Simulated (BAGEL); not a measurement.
# CH4BN2P (SMILES N#CB(N)P) at 3 levels

We compute a comparison of 3 runs (B3LYP/6-31G*, PBE0/6-31G*, RI-MP2/6-31G*) of CH4BN2P. 

Program for the calculation: BAGEL 1.2.2.

5 further runs of the same task are left out: 1 that didn't finish, 4 set aside as unsound or not needed.

### 1 The system as given

CH4BN2P has 9 atoms, charge 0, and is taken as a singlet. As SMILES, `N#CB(N)P`. The coordinates come from a GFN2-xTB relaxation. This is one conformer, not always the lowest.

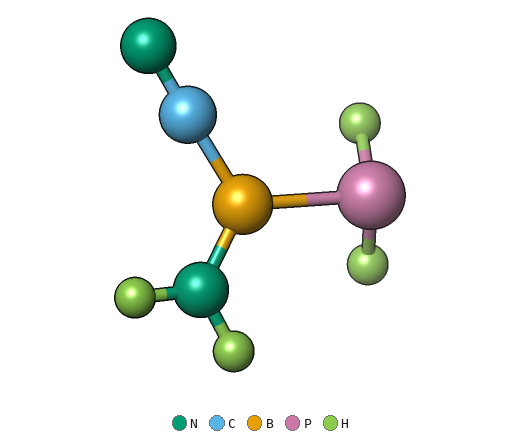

The structure, seen from a chosen angle (nitrogen teal, carbon blue, boron amber, phosphorus pink, hydrogen green).

### 2 A single-point energy at B3LYP/6-31G(d) (density fitting with qzvpp-jkfit, spherical functions) (run 1)

Input file input.json:

```json
{ "bagel": [

{
  "title": "molecule",
  "basis": "6-31gs.json",
  "df_basis": "qzvpp-jkfit",
  "angstrom": true,
  "geometry": [
    { "atom": "N", "xyz": [       2.242870,      -1.713470,       0.222370 ] },
    { "atom": "C", "xyz": [       1.400060,      -0.942170,       0.103670 ] },
    { "atom": "B", "xyz": [       0.243630,       0.047790,      -0.015420 ] },
    { "atom": "N", "xyz": [       0.082570,       0.773850,      -1.178180 ] },
    { "atom": "P", "xyz": [      -0.897710,       0.328430,       1.499820 ] },
    { "atom": "H", "xyz": [       0.698590,       0.703050,      -1.972390 ] },
    { "atom": "H", "xyz": [      -0.649850,       1.452330,      -1.311980 ] },
    { "atom": "H", "xyz": [      -2.090970,       0.352480,       0.792870 ] },
    { "atom": "H", "xyz": [      -1.029190,      -1.002290,       1.859230 ] }
  ]
},

{ "title": "ks", "xc_func": "b3lyp" },

{ "title": "print", "file": "orbitals.molden", "orbitals": true }

]}
```

The basis set 6-31G* is read from a file made from the Basis Set Exchange's data (not shown).

Started as:

```console
$ BAGEL_NUM_THREADS=1 BAGEL input.json > input.out
```

Standard output:

```text
* using 1 threads per process

  ===============================================================
  ===============================================================

  *** Geometry ***

  { "atom" : "N", "xyz" : [      4.238410,     -3.237989,      0.420218 ] },
  { "atom" : "C", "xyz" : [      2.645730,     -1.780443,      0.195908 ] },
  { "atom" : "B", "xyz" : [      0.460394,      0.090310,     -0.029140 ] },
  { "atom" : "N", "xyz" : [      0.156035,      1.462365,     -2.226438 ] },
  { "atom" : "P", "xyz" : [     -1.696426,      0.620643,      2.834249 ] },
  { "atom" : "H", "xyz" : [      1.320144,      1.328572,     -3.727277 ] },
  { "atom" : "H", "xyz" : [     -1.228039,      2.744506,     -2.479283 ] },
  { "atom" : "H", "xyz" : [     -3.951361,      0.666091,      1.498307 ] },
  { "atom" : "H", "xyz" : [     -1.944887,     -1.894054,      3.513436 ] },

  Number of auxiliary basis functions:      504

  Since a DF basis is specified, we compute 2- and 3-index integrals:
    o Being stored without compression. Storage requirement is 0.027 GB

  Number of basis functions:       82
  Number of electrons      :       44

    * METHOD: MOLECULE                             0.23

  *** Kohn-Sham DFT ***

    * Removing 16846 points whose weight is below 1.00e-10
    * Grid points: 117308

  === Nuclear Repulsion ===
   175.2652159341

       - DIIS with orbital gradients will be used.

  === KS iteration (b3lyp / 6-31gs.json) ===
      0       -487.68688643          0.13604378           0.34
      1       -462.28742672          0.20088495           0.33
      2       -475.63394400          0.15277282           0.34
      3       -497.33866896          0.12806507           0.32
      4       -513.48627011          0.06703475           0.32
      5       -515.40865013          0.04352304           0.37
      6       -516.16683822          0.01336979           0.32
      7       -516.24238553          0.00402271           0.32
      8       -516.24917738          0.00122615           0.32
      9       -516.24984238          0.00089680           0.33
     10       -516.25013011          0.00038763           0.32
     11       -516.25018449          0.00008124           0.32
     12       -516.25018811          0.00001100           0.32
     13       -516.25018817          0.00000625           0.32
     14       -516.25018820          0.00000173           0.33
     15       -516.25018820          0.00000033           0.32
     16       -516.25018820          0.00000014           0.32
     17       -516.25018820          0.00000006           0.32
     18       -516.25018820          0.00000002           0.33
     19       -516.25018820          0.00000000           0.32
    * SCF iteration converged.

    * Permanent dipole moment:
           (    1.047782,    -0.982903,     1.068479) a.u.

    * METHOD: KS                                   7.13

    * METHOD: PRINT                                0.01

  ===============================================================
```

Wall time 7.8 s (1 thread of Arm Neoverse V2, shared host); peak memory 0.46 GiB.

### 3 The energy at PBE0/6-31G(d) (density fitting with qzvpp-jkfit, spherical functions) (run 2)

Input file input.json:

```json
{ "bagel" : [

{
  "title" : "molecule",
  "basis" : "6-31gs.json",
  "df_basis" : "qzvpp-jkfit",
  "angstrom" : true,
  "geometry" : [
    { "atom" : "N", "xyz" : [    2.242870,   -1.713470,    0.222370 ] },
    { "atom" : "C", "xyz" : [    1.400060,   -0.942170,    0.103670 ] },
    { "atom" : "B", "xyz" : [    0.243630,    0.047790,   -0.015420 ] },
    { "atom" : "N", "xyz" : [    0.082570,    0.773850,   -1.178180 ] },
    { "atom" : "P", "xyz" : [   -0.897710,    0.328430,    1.499820 ] },
    { "atom" : "H", "xyz" : [    0.698590,    0.703050,   -1.972390 ] },
    { "atom" : "H", "xyz" : [   -0.649850,    1.452330,   -1.311980 ] },
    { "atom" : "H", "xyz" : [   -2.090970,    0.352480,    0.792870 ] },
    { "atom" : "H", "xyz" : [   -1.029190,   -1.002290,    1.859230 ] }
  ]
},
{ "title" : "ks", "xc_func" : "pbe0" },
{ "title" : "print", "file" : "orbitals.molden", "orbitals" : true }

]}
```

The basis set 6-31G* is read from a file made from the Basis Set Exchange's data (not shown).

Started as:

```console
$ BAGEL_NUM_THREADS=1 BAGEL input.json > input.out
```

Standard output:

```text
* using 1 threads per process

  ===============================================================
  ===============================================================

  *** Geometry ***

  { "atom" : "N", "xyz" : [      4.238410,     -3.237989,      0.420218 ] },
  { "atom" : "C", "xyz" : [      2.645730,     -1.780443,      0.195908 ] },
  { "atom" : "B", "xyz" : [      0.460394,      0.090310,     -0.029140 ] },
  { "atom" : "N", "xyz" : [      0.156035,      1.462365,     -2.226438 ] },
  { "atom" : "P", "xyz" : [     -1.696426,      0.620643,      2.834249 ] },
  { "atom" : "H", "xyz" : [      1.320144,      1.328572,     -3.727277 ] },
  { "atom" : "H", "xyz" : [     -1.228039,      2.744506,     -2.479283 ] },
  { "atom" : "H", "xyz" : [     -3.951361,      0.666091,      1.498307 ] },
  { "atom" : "H", "xyz" : [     -1.944887,     -1.894054,      3.513436 ] },

  Number of auxiliary basis functions:      504

  Since a DF basis is specified, we compute 2- and 3-index integrals:
    o Being stored without compression. Storage requirement is 0.027 GB

  Number of basis functions:       82
  Number of electrons      :       44

    * METHOD: MOLECULE                             0.23

  *** Kohn-Sham DFT ***

    * Removing 16846 points whose weight is below 1.00e-10
    * Grid points: 117308

  === Nuclear Repulsion ===
   175.2652159341

       - DIIS with orbital gradients will be used.

  === KS iteration (pbe0 / 6-31gs.json) ===
      0       -487.32671341          0.13573780           0.34
      1       -462.57470234          0.20012153           0.33
      2       -475.57059772          0.15273275           0.34
      3       -498.32571246          0.12875881           0.33
      4       -514.01150043          0.06105163           0.33
      5       -515.39994071          0.03533795           0.37
      6       -515.83542763          0.01117967           0.32
      7       -515.88504829          0.00276367           0.32
      8       -515.88883590          0.00079293           0.33
      9       -515.88916472          0.00044559           0.33
     10       -515.88924315          0.00017282           0.33
     11       -515.88925383          0.00005406           0.33
     12       -515.88925508          0.00001897           0.33
     13       -515.88925520          0.00000672           0.33
     14       -515.88925522          0.00000234           0.33
     15       -515.88925522          0.00000035           0.33
     16       -515.88925522          0.00000021           0.33
     17       -515.88925522          0.00000006           0.33
     18       -515.88925522          0.00000002           0.33
     19       -515.88925522          0.00000001           0.34
    * SCF iteration converged.

    * Permanent dipole moment:
           (    1.066225,    -0.971840,     1.081899) a.u.

    * METHOD: KS                                   7.25

    * METHOD: PRINT                                0.01

  ===============================================================
```

It took 7.8 s on 1 thread of Arm Neoverse V2, shared host; peak memory 0.46 GiB.

### 4 The energy at RI-MP2/6-31G(d) (density fitting with qzvpp-jkfit, spherical functions) (run 3)

Input file mp2.json:

```json
{ "bagel" : [

{
  "title" : "molecule",
  "basis" : "6-31gs.json",
  "df_basis" : "qzvpp-jkfit",
  "angstrom" : "true",
  "geometry" : [
    { "atom" : "N", "xyz" : [    2.242870,   -1.713470,    0.222370 ] },
    { "atom" : "C", "xyz" : [    1.400060,   -0.942170,    0.103670 ] },
    { "atom" : "B", "xyz" : [    0.243630,    0.047790,   -0.015420 ] },
    { "atom" : "N", "xyz" : [    0.082570,    0.773850,   -1.178180 ] },
    { "atom" : "P", "xyz" : [   -0.897710,    0.328430,    1.499820 ] },
    { "atom" : "H", "xyz" : [    0.698590,    0.703050,   -1.972390 ] },
    { "atom" : "H", "xyz" : [   -0.649850,    1.452330,   -1.311980 ] },
    { "atom" : "H", "xyz" : [   -2.090970,    0.352480,    0.792870 ] },
    { "atom" : "H", "xyz" : [   -1.029190,   -1.002290,    1.859230 ] }
  ]
},
{ "title" : "hf" },
{ "title" : "mp2", "ncore" : 9 }

]}
```

The basis set 6-31G* is read from a file made from the Basis Set Exchange's data (not shown).

Started as:

```console
$ BAGEL_NUM_THREADS=1 BAGEL mp2.json > mp2.out
```

Standard output:

```text
* using 1 threads per process

  ===============================================================
  ===============================================================

  *** Geometry ***

  { "atom" : "N", "xyz" : [      4.238410,     -3.237989,      0.420218 ] },
  { "atom" : "C", "xyz" : [      2.645730,     -1.780443,      0.195908 ] },
  { "atom" : "B", "xyz" : [      0.460394,      0.090310,     -0.029140 ] },
[... 5 lines of this table left out ...]
  { "atom" : "H", "xyz" : [     -1.944887,     -1.894054,      3.513436 ] },

  Number of auxiliary basis functions:      504

  Since a DF basis is specified, we compute 2- and 3-index integrals:
    o Being stored without compression. Storage requirement is 0.027 GB

  Number of basis functions:       82
  Number of electrons      :       44

    * METHOD: MOLECULE                             0.23

  *** RHF ***

  === Nuclear Repulsion ===
   175.2652159341

      * DIIS with orbital gradients will be used.

  === RHF iteration (6-31gs.json) ===
      0       -514.29248942          0.02187117           0.06
      1       -514.44111759          0.01629814           0.06
      2       -514.54134152          0.00275303           0.06
[... 13 lines of this table left out ...]
     16       -514.54609349          0.00000001           0.05
    * SCF iteration converged.

    * Permanent dipole moment:
           (    1.058343,    -0.999533,     1.025772) a.u.

    * METHOD: HF                                   1.14

  *** RHF ***

  === Nuclear Repulsion ===
   175.2652159341

      * DIIS with orbital gradients will be used.

  === RHF iteration (6-31gs.json) ===
      0       -514.54609349          0.00000001           0.05
    * SCF iteration converged.

    * Permanent dipole moment:
           (    1.058343,    -0.999533,     1.025772) a.u.

  === DF-MP2 calculation ===

    * freezing 9 orbitals
    * 3-index integral transformation done
    * assembly done

      MP2 correlation energy:   -0.6123068558      0.03

      MP2 total energy:       -515.1584003488

    * METHOD: MP2                                  0.16

  ===============================================================
```

Wall time 1.8 s (1 thread of Arm Neoverse V2, shared host); peak memory 0.12 GiB.

### 5 The series

```csv
run,level,frozen core orbitals,energy (Eh),dipole moment (D),HOMO energy (eV),LUMO energy (eV),wall time
1,"B3LYP/6-31G* (density fitting with qzvpp-jkfit, spherical functions)",–,-516.250188,4.55,-7.20,-1.32,7.8 s
2,"PBE0/6-31G* (density fitting with qzvpp-jkfit, spherical functions)",–,-515.889255,4.58,-7.47,-1.20,7.8 s
3,"RI-MP2/6-31G* (density fitting with qzvpp-jkfit, spherical functions)",9,-515.158400,–,–,–,1.8 s
```

### 6 What came out

| quantity | value |
| --- | --- |
| run 3: total energy | -515.15840 Eh |
| run 3: correlation energy (9 core orbitals frozen) | -612.3 mEh |

What this shows: Totals of different functionals can't be ranked against each other. All runs together took 17 s, the longest 7.8 s.
